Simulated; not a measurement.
Molecular dynamics of H$_{2}$SeSO (part 1 of 3)

- system: H$_{2}$SeSO
- method: RKS B3LYP-D4/def2-SVPD

It belongs to a series of runs on one base structure; here: dynamics from the highest image of the converged band. Figures and captions count atoms from 1; the log counts them from 0 in places.

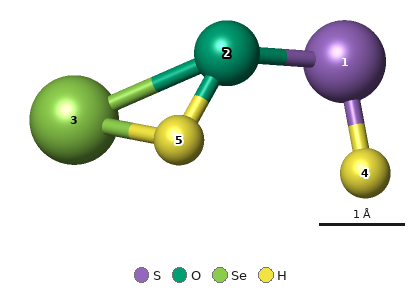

Figure 1. The structure as given in the input (ball-and-stick view, seen at a tilt; atoms are numbered from 1 in the order of the input).

The input:
```yaml
crystal:
  periodic: [false, false, false]
  atoms:
    - { symbol: S, position_ang: [-1.12495, -0.924354, 0.336625] }
    - { symbol: O, position_ang: [-0.032012, 0.318346, 0.730469] }
    - { symbol: Se, position_ang: [1.955652, 0.220295, 0.068914] }
    - { symbol: H, position_ang: [-1.304494, -0.592019, -0.969197] }
    - { symbol: H, position_ang: [0.505805, 0.977731, -0.166811] }
basis:
  gaussian: { orbitals: def2-SVPD }
hamiltonian:
  xc: b3lyp
  dispersion: d4
md:
  timestep: 0.5
  n_steps: 200
  ensemble: nve
  temperature: 300.0
  initial_velocities: maxwell_boltzmann
  seed: 5042
```

Run on 2 threads of Arm Neoverse V2, 24 GiB of memory available, shared host.

Launch command:
```bash
dft run input.yaml --threads 2 --pin off --max-ram 3072MiB --backend cpu --events-out ev --progress --plain --runs-dir out
```

The program's output:
```
Engine: dft, aarch64-unknown-linux-gnu
Functional definition: B3LYP
  parameter a0 = 0.2
  parameter ax = 0.72
  parameter ac = 0.81
  exchange = (1 - a0 - ax)*slater_x + ax*b88_x + a0*exact_x
  correlation = (1 - ac)*vwn_rpa_c + ac*lyp_c
1068 factors; integrals over basis functions are off by at most 3.6e-4 eV
mean field evaluation 1: about -78247.1963 eV, gradient 3.9e1 eV
mean field evaluation 2: about -78225.2112 eV, gradient 1.1e2 eV
mean field evaluation 4: about -78249.6915 eV, gradient 7.0e0 eV
mean field evaluation 8: about -78249.8539 eV, gradient 3.0e-1 eV
mean field evaluation 16: about -78249.8542 eV, gradient 4.9e-5 eV
mean field -78249.85423788 eV, -2875.6291035860 hartree, gradient 4.9e-5 eV, S^2 0.000000; 0 other end points of the search recorded, 0 dependent functions left out
the calculation of the forces begins
reference -78249.85448466 eV, -2875.6291126550 hartree; 30, 30 occupied and 77, 77 virtual orbitals, 1068 factors
md step     0: t =     0.00 fs  T =   300.0 K  F+E_penalty+E_count = -78250.02566940 eV  E_kin = 0.116334 eV  conserved = -78249.90933540 eV  (29 SCF iters)
these checks for a lower state are left out or cut short: starts, cluster_reference, orbital_swaps, neighbouring_geometries, increment
1068 factors; integrals over basis functions are off by at most 3.6e-4 eV
mean field -78249.85365983 eV, -2875.6290823429 hartree, gradient 1.2e-5 eV, S^2 0.000000; 0 other end points of the search recorded, 0 dependent functions left out
the calculation of the forces begins
reference -78249.85390685 eV, -2875.6290914206 hartree; 30, 30 occupied and 77, 77 virtual orbitals, 1068 factors
md step     1: t =     0.50 fs  T =   298.2 K  F+E_penalty+E_count = -78250.02497325 eV  E_kin = 0.115650 eV  conserved = -78249.90932286 eV  (33 SCF iters)
[... from here on the SCF iterations and repeated set-up lines of each step are left out, up to the last step ...]
md step     2: t =     1.00 fs  T =   293.5 K  F+E_penalty+E_count = -78250.02310599 eV  E_kin = 0.113812 eV  conserved = -78249.90929406 eV  (33 SCF iters)
md step     3: t =     1.50 fs  T =   286.9 K  F+E_penalty+E_count = -78250.02051149 eV  E_kin = 0.111258 eV  conserved = -78249.90925389 eV  (33 SCF iters)
md step     4: t =     2.00 fs  T =   280.1 K  F+E_penalty+E_count = -78250.01781244 eV  E_kin = 0.108602 eV  conserved = -78249.90921010 eV  (33 SCF iters)
md step     5: t =     2.50 fs  T =   274.7 K  F+E_penalty+E_count = -78250.01569261 eV  E_kin = 0.106522 eV  conserved = -78249.90917076 eV  (33 SCF iters)
md step     6: t =     3.00 fs  T =   272.4 K  F+E_penalty+E_count = -78250.01477235 eV  E_kin = 0.105631 eV  conserved = -78249.90914110 eV  (34 SCF iters)
md step     7: t =     3.50 fs  T =   274.4 K  F+E_penalty+E_count = -78250.01552058 eV  E_kin = 0.106398 eV  conserved = -78249.90912284 eV  (34 SCF iters)
md step     8: t =     4.00 fs  T =   281.4 K  F+E_penalty+E_count = -78250.01823204 eV  E_kin = 0.109119 eV  conserved = -78249.90911279 eV  (34 SCF iters)
md step     9: t =     4.50 fs  T =   293.9 K  F+E_penalty+E_count = -78250.02308251 eV  E_kin = 0.113979 eV  conserved = -78249.90910305 eV  (34 SCF iters)
md step    10: t =     5.00 fs  T =   312.5 K  F+E_penalty+E_count = -78250.03024709 eV  E_kin = 0.121162 eV  conserved = -78249.90908513 eV  (33 SCF iters)
md step    11: t =     5.50 fs  T =   337.8 K  F+E_penalty+E_count = -78250.04003851 eV  E_kin = 0.130987 eV  conserved = -78249.90905140 eV  (33 SCF iters)
md step    12: t =     6.00 fs  T =   371.4 K  F+E_penalty+E_count = -78250.05302825 eV  E_kin = 0.144030 eV  conserved = -78249.90899823 eV  (33 SCF iters)
md step    13: t =     6.50 fs  T =   415.7 K  F+E_penalty+E_count = -78250.07011209 eV  E_kin = 0.161185 eV  conserved = -78249.90892667 eV  (33 SCF iters)
md step    14: t =     7.00 fs  T =   473.6 K  F+E_penalty+E_count = -78250.09250308 eV  E_kin = 0.183661 eV  conserved = -78249.90884236 eV  (33 SCF iters, 3 dispersion substeps)
md step    15: t =     7.50 fs  T =   549.0 K  F+E_penalty+E_count = -78250.12164912 eV  E_kin = 0.212892 eV  conserved = -78249.90875714 eV  (33 SCF iters, 3 dispersion substeps)
md step    16: t =     8.00 fs  T =   645.7 K  F+E_penalty+E_count = -78250.15907524 eV  E_kin = 0.250390 eV  conserved = -78249.90868506 eV  (33 SCF iters, 3 dispersion substeps)
md step    17: t =     8.50 fs  T =   767.3 K  F+E_penalty+E_count = -78250.20617567 eV  E_kin = 0.297534 eV  conserved = -78249.90864198 eV  (30 SCF iters, 3 dispersion substeps)
md step    18: t =     9.00 fs  T =   916.3 K  F+E_penalty+E_count = -78250.26398110 eV  E_kin = 0.355339 eV  conserved = -78249.90864211 eV  (32 SCF iters, 3 dispersion substeps)
md step    19: t =     9.50 fs  T =  1094.1 K  F+E_penalty+E_count = -78250.33294970 eV  E_kin = 0.424257 eV  conserved = -78249.90869244 eV  (32 SCF iters, 3 dispersion substeps)
md step    20: t =    10.00 fs  T =  1299.8 K  F+E_penalty+E_count = -78250.41284395 eV  E_kin = 0.504053 eV  conserved = -78249.90879046 eV  (32 SCF iters, 3 dispersion substeps)
md step    21: t =    10.50 fs  T =  1531.3 K  F+E_penalty+E_count = -78250.50273416 eV  E_kin = 0.593811 eV  conserved = -78249.90892314 eV  (32 SCF iters, 3 dispersion substeps)
md step    22: t =    11.00 fs  T =  1784.7 K  F+E_penalty+E_count = -78250.60113860 eV  E_kin = 0.692065 eV  conserved = -78249.90907344 eV  (32 SCF iters, 3 dispersion substeps)
md step    23: t =    11.50 fs  T =  2055.2 K  F+E_penalty+E_count = -78250.70621320 eV  E_kin = 0.796979 eV  conserved = -78249.90923434 eV  (32 SCF iters, 3 dispersion substeps)
md step    24: t =    12.00 fs  T =  2337.4 K  F+E_penalty+E_count = -78250.81582598 eV  E_kin = 0.906409 eV  conserved = -78249.90941714 eV  (32 SCF iters, 3 dispersion substeps)
md step    25: t =    12.50 fs  T =  2624.6 K  F+E_penalty+E_count = -78250.92741319 eV  E_kin = 1.017767 eV  conserved = -78249.90964618 eV  (32 SCF iters, 3 dispersion substeps)
md step    26: t =    13.00 fs  T =  2908.2 K  F+E_penalty+E_count = -78251.03769538 eV  E_kin = 1.127758 eV  conserved = -78249.90993767 eV  (31 SCF iters, 3 dispersion substeps)
md step    27: t =    13.50 fs  T =  3177.7 K  F+E_penalty+E_count = -78251.14252371 eV  E_kin = 1.232241 eV  conserved = -78249.91028254 eV  (32 SCF iters, 3 dispersion substeps)
md step    28: t =    14.00 fs  T =  3420.6 K  F+E_penalty+E_count = -78251.23709093 eV  E_kin = 1.326451 eV  conserved = -78249.91063995 eV  (32 SCF iters, 3 dispersion substeps)
md step    29: t =    14.50 fs  T =  3624.8 K  F+E_penalty+E_count = -78251.31657038 eV  E_kin = 1.405625 eV  conserved = -78249.91094542 eV  (32 SCF iters, 3 dispersion substeps)
md step    30: t =    15.00 fs  T =  3780.2 K  F+E_penalty+E_count = -78251.37701927 eV  E_kin = 1.465875 eV  conserved = -78249.91114458 eV  (31 SCF iters, 3 dispersion substeps)
md step    31: t =    15.50 fs  T =  3880.8 K  F+E_penalty+E_count = -78251.41612057 eV  E_kin = 1.504909 eV  conserved = -78249.91121188 eV  (31 SCF iters, 3 dispersion substeps)
md step    32: t =    16.00 fs  T =  3925.8 K  F+E_penalty+E_count = -78251.43350559 eV  E_kin = 1.522352 eV  conserved = -78249.91115369 eV  (32 SCF iters, 3 dispersion substeps)
md step    33: t =    16.50 fs  T =  3918.7 K  F+E_penalty+E_count = -78251.43060554 eV  E_kin = 1.519602 eV  conserved = -78249.91100319 eV  (30 SCF iters, 3 dispersion substeps)
md step    34: t =    17.00 fs  T =  3866.6 K  F+E_penalty+E_count = -78251.41016781 eV  E_kin = 1.499374 eV  conserved = -78249.91079391 eV  (32 SCF iters, 3 dispersion substeps)
md step    35: t =    17.50 fs  T =  3778.3 K  F+E_penalty+E_count = -78251.37572013 eV  E_kin = 1.465158 eV  conserved = -78249.91056252 eV  (31 SCF iters, 3 dispersion substeps)
md step    36: t =    18.00 fs  T =  3663.7 K  F+E_penalty+E_count = -78251.33104927 eV  E_kin = 1.420717 eV  conserved = -78249.91033249 eV  (29 SCF iters, 3 dispersion substeps)
md step    37: t =    18.50 fs  T =  3532.2 K  F+E_penalty+E_count = -78251.27984629 eV  E_kin = 1.369728 eV  conserved = -78249.91011861 eV  (31 SCF iters, 3 dispersion substeps)
md step    38: t =    19.00 fs  T =  3392.6 K  F+E_penalty+E_count = -78251.22549633 eV  E_kin = 1.315568 eV  conserved = -78249.90992867 eV  (32 SCF iters, 3 dispersion substeps)
md step    39: t =    19.50 fs  T =  3252.3 K  F+E_penalty+E_count = -78251.17096267 eV  E_kin = 1.261196 eV  conserved = -78249.90976688 eV  (34 SCF iters, 3 dispersion substeps)
md step    40: t =    20.00 fs  T =  3118.0 K  F+E_penalty+E_count = -78251.11873018 eV  E_kin = 1.209094 eV  conserved = -78249.90963573 eV  (35 SCF iters, 3 dispersion substeps)
md step    41: t =    20.50 fs  T =  2994.6 K  F+E_penalty+E_count = -78251.07077121 eV  E_kin = 1.161234 eV  conserved = -78249.90953704 eV  (35 SCF iters, 3 dispersion substeps)
md step    42: t =    21.00 fs  T =  2885.8 K  F+E_penalty+E_count = -78251.02851778 eV  E_kin = 1.119045 eV  conserved = -78249.90947279 eV  (34 SCF iters, 3 dispersion substeps)
md step    43: t =    21.50 fs  T =  2793.8 K  F+E_penalty+E_count = -78250.99283437 eV  E_kin = 1.083390 eV  conserved = -78249.90944453 eV  (35 SCF iters, 3 dispersion substeps)
md step    44: t =    22.00 fs  T =  2719.4 K  F+E_penalty+E_count = -78250.96399220 eV  E_kin = 1.054539 eV  conserved = -78249.90945358 eV  (35 SCF iters, 3 dispersion substeps)
md step    45: t =    22.50 fs  T =  2661.7 K  F+E_penalty+E_count = -78250.94164615 eV  E_kin = 1.032145 eV  conserved = -78249.90950100 eV  (35 SCF iters, 3 dispersion substeps)
md step    46: t =    23.00 fs  T =  2618.1 K  F+E_penalty+E_count = -78250.92481738 eV  E_kin = 1.015230 eV  conserved = -78249.90958718 eV  (36 SCF iters, 3 dispersion substeps)
md step    47: t =    23.50 fs  T =  2584.4 K  F+E_penalty+E_count = -78250.91189125 eV  E_kin = 1.002181 eV  conserved = -78249.90971036 eV  (36 SCF iters, 3 dispersion substeps)
md step    48: t =    24.00 fs  T =  2555.0 K  F+E_penalty+E_count = -78250.90064879 eV  E_kin = 0.990783 eV  conserved = -78249.90986626 eV  (35 SCF iters, 3 dispersion substeps)
md step    49: t =    24.50 fs  T =  2522.8 K  F+E_penalty+E_count = -78250.88834250 eV  E_kin = 0.978297 eV  conserved = -78249.91004590 eV  (36 SCF iters, 3 dispersion substeps)
md step    50: t =    25.00 fs  T =  2479.8 K  F+E_penalty+E_count = -78250.87184109 eV  E_kin = 0.961606 eV  conserved = -78249.91023496 eV  (36 SCF iters, 3 dispersion substeps)
md step    51: t =    25.50 fs  T =  2417.5 K  F+E_penalty+E_count = -78250.84787437 eV  E_kin = 0.937466 eV  conserved = -78249.91040855 eV  (36 SCF iters, 3 dispersion substeps)
md step    52: t =    26.00 fs  T =  2328.3 K  F+E_penalty+E_count = -78250.81341971 eV  E_kin = 0.902884 eV  conserved = -78249.91053522 eV  (39 SCF iters, 3 dispersion substeps)
md step    53: t =    26.50 fs  T =  2206.5 K  F+E_penalty+E_count = -78250.76621337 eV  E_kin = 0.855640 eV  conserved = -78249.91057318 eV  (32 SCF iters, 3 dispersion substeps)
md step    54: t =    27.00 fs  T =  2049.9 K  F+E_penalty+E_count = -78250.70538857 eV  E_kin = 0.794909 eV  conserved = -78249.91047916 eV  (39 SCF iters, 3 dispersion substeps)
md step    55: t =    27.50 fs  T =  1861.6 K  F+E_penalty+E_count = -78250.63212371 eV  E_kin = 0.721897 eV  conserved = -78249.91022668 eV  (40 SCF iters, 3 dispersion substeps)
md step    56: t =    28.00 fs  T =  1651.0 K  F+E_penalty+E_count = -78250.55003625 eV  E_kin = 0.640212 eV  conserved = -78249.90982400 eV  (36 SCF iters, 3 dispersion substeps)
md step    57: t =    28.50 fs  T =  1433.1 K  F+E_penalty+E_count = -78250.46505026 eV  E_kin = 0.555723 eV  conserved = -78249.90932679 eV  (36 SCF iters, 3 dispersion substeps)
md step    58: t =    29.00 fs  T =  1226.7 K  F+E_penalty+E_count = -78250.38452687 eV  E_kin = 0.475683 eV  conserved = -78249.90884383 eV  (37 SCF iters, 3 dispersion substeps)
md step    59: t =    29.50 fs  T =  1049.9 K  F+E_penalty+E_count = -78250.31564091 eV  E_kin = 0.407140 eV  conserved = -78249.90850116 eV  (37 SCF iters, 3 dispersion substeps)
md step    60: t =    30.00 fs  T =   915.8 K  F+E_penalty+E_count = -78250.26350039 eV  E_kin = 0.355111 eV  conserved = -78249.90838906 eV  (38 SCF iters, 3 dispersion substeps)
md step    61: t =    30.50 fs  T =   828.5 K  F+E_penalty+E_count = -78250.22979074 eV  E_kin = 0.321272 eV  conserved = -78249.90851852 eV  (37 SCF iters, 3 dispersion substeps)
md step    62: t =    31.00 fs  T =   783.3 K  F+E_penalty+E_count = -78250.21257411 eV  E_kin = 0.303756 eV  conserved = -78249.90881780 eV  (38 SCF iters, 3 dispersion substeps)
md step    63: t =    31.50 fs  T =   768.8 K  F+E_penalty+E_count = -78250.20730910 eV  E_kin = 0.298139 eV  conserved = -78249.90917047 eV  (37 SCF iters, 3 dispersion substeps)
md step    64: t =    32.00 fs  T =   771.3 K  F+E_penalty+E_count = -78250.20855184 eV  E_kin = 0.299082 eV  conserved = -78249.90947031 eV  (41 SCF iters, 3 dispersion substeps)
md step    65: t =    32.50 fs  T =   778.6 K  F+E_penalty+E_count = -78250.21156202 eV  E_kin = 0.301906 eV  conserved = -78249.90965563 eV  (37 SCF iters, 3 dispersion substeps)
md step    66: t =    33.00 fs  T =   782.8 K  F+E_penalty+E_count = -78250.21327964 eV  E_kin = 0.303565 eV  conserved = -78249.90971480 eV  (39 SCF iters, 3 dispersion substeps)
md step    67: t =    33.50 fs  T =   781.1 K  F+E_penalty+E_count = -78250.21255984 eV  E_kin = 0.302888 eV  conserved = -78249.90967151 eV  (39 SCF iters, 3 dispersion substeps)
md step    68: t =    34.00 fs  T =   774.4 K  F+E_penalty+E_count = -78250.20986706 eV  E_kin = 0.300303 eV  conserved = -78249.90956389 eV  (39 SCF iters, 3 dispersion substeps)
md step    69: t =    34.50 fs  T =   766.7 K  F+E_penalty+E_count = -78250.20672409 eV  E_kin = 0.297296 eV  conserved = -78249.90942843 eV  (39 SCF iters, 3 dispersion substeps)
md step    70: t =    35.00 fs  T =   763.0 K  F+E_penalty+E_count = -78250.20515237 eV  E_kin = 0.295859 eV  conserved = -78249.90929381 eV  (32 SCF iters, 3 dispersion substeps)
md step    71: t =    35.50 fs  T =   768.6 K  F+E_penalty+E_count = -78250.20722350 eV  E_kin = 0.298046 eV  conserved = -78249.90917764 eV  (39 SCF iters, 3 dispersion substeps)
md step    72: t =    36.00 fs  T =   788.3 K  F+E_penalty+E_count = -78250.21476341 eV  E_kin = 0.305674 eV  conserved = -78249.90908919 eV  (37 SCF iters, 3 dispersion substeps)
md step    73: t =    36.50 fs  T =   825.6 K  F+E_penalty+E_count = -78250.22919041 eV  E_kin = 0.320159 eV  conserved = -78249.90903128 eV  (39 SCF iters, 3 dispersion substeps)
md step    74: t =    37.00 fs  T =   883.1 K  F+E_penalty+E_count = -78250.25145618 eV  E_kin = 0.342454 eV  conserved = -78249.90900193 eV  (38 SCF iters, 3 dispersion substeps)
md step    75: t =    37.50 fs  T =   962.0 K  F+E_penalty+E_count = -78250.28205662 eV  E_kin = 0.373059 eV  conserved = -78249.90899772 eV  (38 SCF iters, 3 dispersion substeps)
md step    76: t =    38.00 fs  T =  1062.6 K  F+E_penalty+E_count = -78250.32107957 eV  E_kin = 0.412066 eV  conserved = -78249.90901404 eV  (38 SCF iters, 3 dispersion substeps)
md step    77: t =    38.50 fs  T =  1184.2 K  F+E_penalty+E_count = -78250.36827144 eV  E_kin = 0.459225 eV  conserved = -78249.90904645 eV  (38 SCF iters, 3 dispersion substeps)
md step    78: t =    39.00 fs  T =  1325.5 K  F+E_penalty+E_count = -78250.42310392 eV  E_kin = 0.514012 eV  conserved = -78249.90909148 eV  (38 SCF iters, 3 dispersion substeps)
md step    79: t =    39.50 fs  T =  1484.6 K  F+E_penalty+E_count = -78250.48482756 eV  E_kin = 0.575681 eV  conserved = -78249.90914704 eV  (37 SCF iters, 3 dispersion substeps)
md step    80: t =    40.00 fs  T =  1658.9 K  F+E_penalty+E_count = -78250.55250427 eV  E_kin = 0.643292 eV  conserved = -78249.90921230 eV  (37 SCF iters, 3 dispersion substeps)
md step    81: t =    40.50 fs  T =  1845.7 K  F+E_penalty+E_count = -78250.62501923 eV  E_kin = 0.715731 eV  conserved = -78249.90928773 eV  (36 SCF iters, 3 dispersion substeps)
md step    82: t =    41.00 fs  T =  2041.6 K  F+E_penalty+E_count = -78250.70107894 eV  E_kin = 0.791707 eV  conserved = -78249.90937217 eV  (36 SCF iters, 3 dispersion substeps)
md step    83: t =    41.50 fs  T =  2242.9 K  F+E_penalty+E_count = -78250.77922219 eV  E_kin = 0.869759 eV  conserved = -78249.90946300 eV  (36 SCF iters, 3 dispersion substeps)
md step    84: t =    42.00 fs  T =  2445.5 K  F+E_penalty+E_count = -78250.85786973 eV  E_kin = 0.948318 eV  conserved = -78249.90955136 eV  (36 SCF iters, 3 dispersion substeps)
md step    85: t =    42.50 fs  T =  2645.4 K  F+E_penalty+E_count = -78250.93545014 eV  E_kin = 1.025825 eV  conserved = -78249.90962512 eV  (35 SCF iters, 3 dispersion substeps)
md step    86: t =    43.00 fs  T =  2839.0 K  F+E_penalty+E_count = -78251.01057989 eV  E_kin = 1.100908 eV  conserved = -78249.90967168 eV  (37 SCF iters, 3 dispersion substeps)
md step    87: t =    43.50 fs  T =  3023.8 K  F+E_penalty+E_count = -78251.08225687 eV  E_kin = 1.172574 eV  conserved = -78249.90968241 eV  (36 SCF iters, 3 dispersion substeps)
md step    88: t =    44.00 fs  T =  3198.5 K  F+E_penalty+E_count = -78251.14999314 eV  E_kin = 1.240329 eV  conserved = -78249.90966390 eV  (31 SCF iters, 3 dispersion substeps)
md step    89: t =    44.50 fs  T =  3363.0 K  F+E_penalty+E_count = -78251.21374785 eV  E_kin = 1.304106 eV  conserved = -78249.90964190 eV  (35 SCF iters, 3 dispersion substeps)
```

The B3LYP-D4/def2-SVPD dynamics run behind this (5 atoms in its input) took 6.9 min of wall time on 2 threads of Arm Neoverse V2. The machine was shared, so the time is rough. The program was a development build.
